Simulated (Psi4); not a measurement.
**HBS (SMILES B=S): PBE/cc-pVTZ (ints tolerance 1e-06, sweep point 3)**

What is the vertical singlet–triplet gap of HBS at PBE/cc-pVTZ (ints tolerance 1e-06, sweep point 3)? 

The calculation is run with Psi4 1.11.

4 further runs of the same task are left out: 4 set aside as unsound or not needed.

**1. The molecule**

The species is HBS (3 atoms), meant as a singlet with charge 0. As SMILES, `B=S`. The shape is that of a GFN2-xTB optimisation.

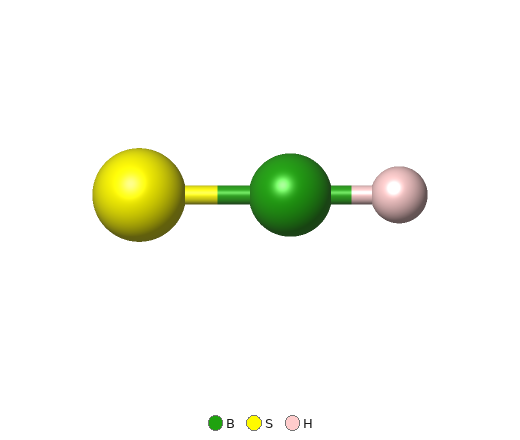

The structure, seen from a chosen angle (boron green, sulfur yellow, hydrogen pink).

**2. A single-point energy at PBE/cc-pVTZ (ints tolerance 1e-06, sweep point 3)**

The input, bhs.inp:

```
memory 1.6 GB

molecule {
  B     -0.041030    -0.016100     0.142540
  S      0.395320     0.146510    -1.379660
  H     -0.354300    -0.130410     1.237110
  symmetry c1
}

set puream true
set scf_type direct
set dft_radial_points 99
set dft_spherical_points 590
set ints_tolerance 1e-06
set maxiter 60

E, wfn = energy('pbe/cc-pVTZ', return_wfn=True)
print_variables()
```

Command:

```console
$ psi4 -n 1 bhs.inp bhs.out
```

bhs.out:

```text
[...]
  Running in c1 symmetry.
[...]
  Nuclear repulsion =   32.001458659151062
[...]
  Multiplicity = 1
[...]
  Nalpha       = 11
  Nbeta        = 11
[...]
    Number of basis functions: 78
[...]
   @DF-RKS iter   1:  -423.28300899431139   -1.73024e-01   6.90421e-03 ADIIS/DIIS
[...]
   @RKS iter  10:  -423.45813037936364   -7.40988e-09   1.60427e-07 DIIS
[...]
    Orbital Energies [Eh]
    ---------------------
    Doubly Occupied:
       1A    -88.081345     2A     -7.682741     3A     -6.559668
       4A     -5.701464     5A     -5.701463     6A     -5.701108
       7A     -0.667314     8A     -0.437501     9A     -0.343234
      10A     -0.272741    11A     -0.272741
[...]
  @RKS Final Energy:  -423.45813037936364
   => Energetics <=
    Nuclear Repulsion Energy =             32.0014586591510621
    One-Electron Energy =                -646.9099812391452815
    Two-Electron Energy =                 221.3008976953810816
    DFT Exchange-Correlation Energy =     -29.8505054947504576
    Empirical Dispersion Energy =           0.0000000000000000
    VV10 Nonlocal Energy =                  0.0000000000000000
    Total Energy =                       -423.4581303793636380
[...]
 Multipole Moments:
 ------------------------------------------------------------------------------------
     Multipole            Electronic (a.u.)      Nuclear  (a.u.)        Total (a.u.)
 ------------------------------------------------------------------------------------
 L = 1.  Multiply by 2.5417464519 to convert [e a0] to [Debye]
 Dipole X            :          0.5595141           -1.0368395           -0.4773253
 Dipole Y            :          0.0560407           -0.1057839           -0.0497432
 Dipole Z            :         -0.0000000            0.0000000           -0.0000000
 Magnitude           :                                                    0.4799103
[...]
```

It took 7.5 s on 1 thread of Intel Xeon 6975P-C (Granite Rapids), shared host; peak memory 0.69 GiB.

**3. The triplet at the same level**

The input, calc.inp:

```
memory 1.6 GB

molecule geom {
  0 3
  B     -0.041030    -0.016100     0.142540
  S      0.395320     0.146510    -1.379660
  H     -0.354300    -0.130410     1.237110
  symmetry c1
}

set {
  basis cc-pVTZ
  reference uks
  puream true
  scf_type direct
  dft_radial_points 99
  dft_spherical_points 590
  ints_tolerance 1e-06
  maxiter 150
}

energy("pbe")
```

Command:

```console
$ psi4 calc.inp calc.out -n 1
```

calc.out:

```text
[...]
  Running in c1 symmetry.
[...]
  Nuclear repulsion =   32.001458659151062
[...]
  Multiplicity = 3
[...]
  Nalpha       = 12
  Nbeta        = 10
[...]
    Number of basis functions: 78
[...]
   @DF-UKS iter   1:  -423.10229535456506    7.68952e-03   6.89442e-03 ADIIS/DIIS
[...]
   @UKS iter  11:  -423.28766905118016   -1.95283e-08   3.23367e-07 DIIS
[...]
   @S^2 Observed:                2.007982685E+00
[...]
    Orbital Energies [Eh]
    ---------------------
    Alpha Occupied:
       1A    -88.137053     2A     -7.736735     3A     -6.528315
       4A     -5.765065     5A     -5.752383     6A     -5.751427
       7A     -0.724708     8A     -0.430003     9A     -0.361035
      10A     -0.343893    11A     -0.306499    12A     -0.111746
    Alpha Virtual:
      13A     -0.080764    14A      0.024217    15A      0.094805
      16A      0.128983    17A      0.132483    18A      0.148164
      19A      0.149950    20A      0.223958    21A      0.226809
      22A      0.257352    23A      0.278513    24A      0.319669
      25A      0.320676    26A      0.340505    27A      0.421663
[...]
  @UKS Final Energy:  -423.28766905118016
   => Energetics <=
    Nuclear Repulsion Energy =             32.0014586591510621
    One-Electron Energy =                -646.0831902245815854
    Two-Electron Energy =                 220.6717379831181347
    DFT Exchange-Correlation Energy =     -29.8776754688677215
    Empirical Dispersion Energy =           0.0000000000000000
    VV10 Nonlocal Energy =                  0.0000000000000000
    Total Energy =                       -423.2876690511801598
[...]
 Multipole Moments:
 ------------------------------------------------------------------------------------
     Multipole            Electronic (a.u.)      Nuclear  (a.u.)        Total (a.u.)
 ------------------------------------------------------------------------------------
 L = 1.  Multiply by 2.5417464519 to convert [e a0] to [Debye]
 Dipole X            :          1.2747017           -1.0368395            0.2378622
 Dipole Y            :          0.1317054           -0.1057839            0.0259215
 Dipole Z            :         -0.0000000            0.0000000           -0.0000000
 Magnitude           :                                                    0.2392705
[...]
```

Run time: 9 s. Hardware: 1 thread of Intel Xeon 6975P-C (Granite Rapids), shared host; peak memory 0.68 GiB.

**4. Outcome**

Level: PBE/cc-pVTZ (ints tolerance 1e-06, sweep point 3).

| quantity | value |
| --- | --- |
| singlet: total energy | -423.45813 Eh |
| singlet: dipole moment | 1.22 D |
| singlet: HOMO energy | -7.42 eV |
| singlet: LUMO energy | -2.07 eV |
| singlet: HOMO–LUMO gap | 5.35 eV |
| triplet: total energy | -423.28767 Eh |
| triplet: dipole moment | 0.61 D |
| triplet: HOMO energy (highest over α and β) | -3.04 eV |
| triplet: ⟨S²⟩ | 2.008 |
| vertical energy of the triplet above the singlet | 4.638 eV |

In words: At this shape the triplet lies 4.64 eV (448 kJ/mol) above the singlet.
